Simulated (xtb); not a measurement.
**C3H8GeO (SMILES CC[C](=O)[GeH3]): GFN0-xTB**

Aim: the electronic atomisation energy of C3H8GeO at GFN0-xTB, from 5 runs. 

The results are computed with xtb 6.7.1.

10 further runs of the same task are left out: 10 set aside as unsound or not needed.

## Step 1: The system as given

C3H8GeO has 13 atoms, charge 0, and is taken as a singlet. As SMILES, `CC[C](=O)[GeH3]`. The shape comes from GFN2-xTB, which is rough for such elements, and wasn't checked as a minimum. This is one conformer, not always the lowest.

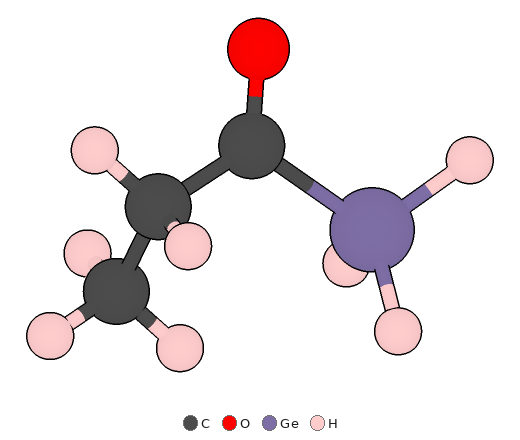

Viewed from a chosen angle; carbon dark grey, oxygen red, germanium purple, hydrogen pink.

## Step 2: Energy and forces at GFN0-xTB

Input file .CHRG:

```
0
```

Input file .UHF:

```
0
```

Input file input.xyz:

```xyz
13
C3H8GeO
C     -1.34792     0.82880     0.08979
C      0.11634     1.22670     0.22042
C      1.02037     0.22725    -0.44587
O      1.91295     0.53959    -1.19049
Ge     0.73919    -1.72170    -0.05129
H     -1.98283     1.54911     0.59956
H     -1.51797    -0.15382     0.53248
H     -1.63917     0.79270    -0.95790
H      0.39846     1.24309     1.27781
H      0.29530     2.21861    -0.20046
H     -0.37119    -2.30871    -0.86656
H      0.38836    -1.98145     1.38496
H      1.98811    -2.46018    -0.39245
```

On the command line:

```console
$ xtb input.xyz --grad --gfn 0 --json > out.txt 2> xtb.err
```

What it wrote:

```text
* xtb version 6.7.1
[...]
          :  # basis functions                  42          :
[...]
          :  # electrons                        30          :
[...]
 Zeroth order Hamiltonian       ...        0 min,  0.000 sec ( 10.306%)
[...]
         ::                     SUMMARY                     ::
         :::::::::::::::::::::::::::::::::::::::::::::::::::::
         :: total energy             -16.136734002085 Eh    ::
         :: gradient norm              0.025140870890 Eh/a0 ::
         :: HOMO-LUMO gap              2.709798697226 eV    ::
         ::.................................................::
         :: H0 energy                -16.189177104264 Eh    ::
         :: repulsion energy           0.191201902350 Eh    ::
         :: electrostat energy        -0.122796946883 Eh    ::
         :: -> Gsolv                   0.000000000000 Eh    ::
         ::    -> Gsasa                0.000000000000 Eh    ::
         ::    -> Gshift               0.000000000000 Eh    ::
         :: dispersion energy         -0.003422483107 Eh    ::
         :: short-range corr.         -0.012539370181 Eh    ::
         :: add. restraining           0.000000000000 Eh    ::
         :: total charge              -0.000000000000 e     ::
         :::::::::::::::::::::::::::::::::::::::::::::::::::::
[...]
        15        2.0000           -0.3864598             -10.5161 (HOMO)
        16                         -0.2868765              -7.8063 (LUMO)
[...]
          | TOTAL ENERGY              -16.136734002085 Eh   |
          | GRADIENT NORM               0.025140870890 Eh/α |
          | HOMO-LUMO GAP               2.709798697226 eV   |
           -------------------------------------------------
[...]
```

Standard error:

```text
normal termination of xtb
```

Wall time 0.03 s (1 thread of Intel Xeon 6975P-C (Granite Rapids), shared host).

## Step 3: The C atom: the energy at GFN0-xTB

Input file struc.xyz:

```xyz
1
C
C      0.000000     0.000000     0.000000
```

Run the same way, it converges to -1.87986 Eh (log not shown).

## Step 4: The Ge atom: the energy at GFN0-xTB

Input file input.xyz:

```xyz
1
start
Ge     0.00000000     0.00000000     0.00000000
```

On the command line:

```console
$ xtb -u 2 --gfn 0 -- input.xyz | tee xtb.out
```

What it wrote:

```text
* xtb version 6.7.1
[...]
          :  # basis functions                  10          :
[...]
          :  # electrons                         4          :
[...]
 Zeroth order Hamiltonian       ...        0 min,  0.000 sec ( 23.302%)
[...]
         ::                     SUMMARY                     ::
         :::::::::::::::::::::::::::::::::::::::::::::::::::::
         :: total energy              -1.820314693747 Eh    ::
         :: gradient norm              0.000000000000 Eh/a0 ::
         :: HOMO-LUMO gap              0.000000000000 eV    ::
         ::.................................................::
         :: H0 energy                 -1.820314693747 Eh    ::
         :: repulsion energy           0.000000000000 Eh    ::
         :: electrostat energy        -0.000000000000 Eh    ::
         :: -> Gsolv                   0.000000000000 Eh    ::
         ::    -> Gsasa                0.000000000000 Eh    ::
         ::    -> Gshift               0.000000000000 Eh    ::
         :: dispersion energy          0.000000000000 Eh    ::
         :: short-range corr.          0.000000000000 Eh    ::
         :: add. restraining           0.000000000000 Eh    ::
         :: total charge              -0.000000000000 e     ::
         :::::::::::::::::::::::::::::::::::::::::::::::::::::
[...]
         3        0.6667           -0.3372837              -9.1780 (HOMO)
         4        0.6667           -0.3372837              -9.1780 (LUMO)
[...]
          | TOTAL ENERGY               -1.820314693747 Eh   |
          | GRADIENT NORM               0.000000000000 Eh/α |
          | HOMO-LUMO GAP               0.000000000000 eV   |
           -------------------------------------------------
[...]
```

Standard error:

```text
normal termination of xtb
```

Wall time 0.021 s (1 thread of Intel Xeon 6975P-C (Granite Rapids), shared host).

## Step 5: The H atom: a single-point energy at GFN0-xTB

Input file in.coord:

```
$coord angs
     0.0000000     0.0000000     0.0000000  H
$end
```

Run the same way, it converges to -0.43814 Eh (log not shown).

## Step 6: The O atom: a single-point energy at GFN0-xTB

Input file coord:

```
$coord angs
     0.0000000     0.0000000     0.0000000  O
$end
```

On the command line:

```console
$ xtb --gfn 0 --chrg 0 -u 2 --json --sp --parallel 1 -- coord > out.txt
```

What it wrote:

```text
* xtb version 6.7.1
[...]
          :  # basis functions                   4          :
[...]
          :  # electrons                         6          :
[...]
 Zeroth order Hamiltonian       ...        0 min,  0.000 sec ( 20.664%)
[...]
         ::                     SUMMARY                     ::
         :::::::::::::::::::::::::::::::::::::::::::::::::::::
         :: total energy              -3.060335726782 Eh    ::
         :: gradient norm              0.000000000000 Eh/a0 ::
         :: HOMO-LUMO gap              0.000000000000 eV    ::
         ::.................................................::
         :: H0 energy                 -3.060335726782 Eh    ::
         :: repulsion energy           0.000000000000 Eh    ::
         :: electrostat energy         0.000000000000 Eh    ::
         :: -> Gsolv                   0.000000000000 Eh    ::
         ::    -> Gsasa                0.000000000000 Eh    ::
         ::    -> Gshift               0.000000000000 Eh    ::
         :: dispersion energy          0.000000000000 Eh    ::
         :: short-range corr.          0.000000000000 Eh    ::
         :: add. restraining           0.000000000000 Eh    ::
         :: total charge               0.000000000000 e     ::
         :::::::::::::::::::::::::::::::::::::::::::::::::::::
[...]
         4        1.3333           -0.4351133             -11.8400 (HOMO)
      -------------------------------------------------------------
[...]
          | TOTAL ENERGY               -3.060335726782 Eh   |
          | GRADIENT NORM               0.000000000000 Eh/α |
          | HOMO-LUMO GAP     ************************ eV   |
           -------------------------------------------------
[...]
```

Standard error:

```text
normal termination of xtb
```

It took 0.021 s on 1 thread of Intel Xeon 6975P-C (Granite Rapids), shared host.

## Step 7: Summary of results

Level: GFN0-xTB.

| quantity | value |
| --- | --- |
| molecule: total energy | -16.13673 Eh |
| molecule: dipole moment | 2.48 D |
| molecule: HOMO energy | -10.52 eV |
| molecule: LUMO energy | -7.81 eV |
| molecule: HOMO–LUMO gap | 2.71 eV |
| molecule: dispersion energy | -8.99 kJ/mol |
| molecule: largest force on an atom | 0.944 eV/Å |
| molecule: mean polarisability (D4 model) | 75.4 bohr³ |
| C atom: total energy | -1.87986 Eh |
| C atom: dipole moment | 0.00 D |
| C atom: HOMO energy (partly filled) | -9.80 eV |
| C atom: LUMO energy | -9.80 eV |
| C atom: mean polarisability (D4 model) | 12.3 bohr³ |
| Ge atom: total energy | -1.82031 Eh |
| Ge atom: dipole moment | 0.00 D |
| Ge atom: HOMO energy (partly filled) | -9.18 eV |
| Ge atom: LUMO energy | -9.18 eV |
| Ge atom: mean polarisability (D4 model) | 41.6 bohr³ |
| H atom: total energy | -0.43814 Eh |
| H atom: dipole moment | 0.00 D |
| H atom: HOMO energy (partly filled) | -11.92 eV |
| H atom: mean polarisability (D4 model) | 5.0 bohr³ |
| O atom: total energy | -3.06034 Eh |
| O atom: dipole moment | 0.00 D |
| O atom: HOMO energy (partly filled) | -11.84 eV |
| O atom: mean polarisability (D4 model) | 5.2 bohr³ |
| electronic atomisation energy | 57.454 eV |

The method runs without spin polarisation, so open shells lack the exchange term that lowers high spin: such energies come out too high. The largest force (molecule) is 0.94 eV/Å: the shape isn't a stationary point for this species at this level. Taking the molecule apart into free atoms costs 57.45 eV (1325 kcal/mol), before zero-point energy and without spin-orbit coupling. Tight-binding and semi-empirical models aren't fitted to free atoms, so this value can be far from the true one.
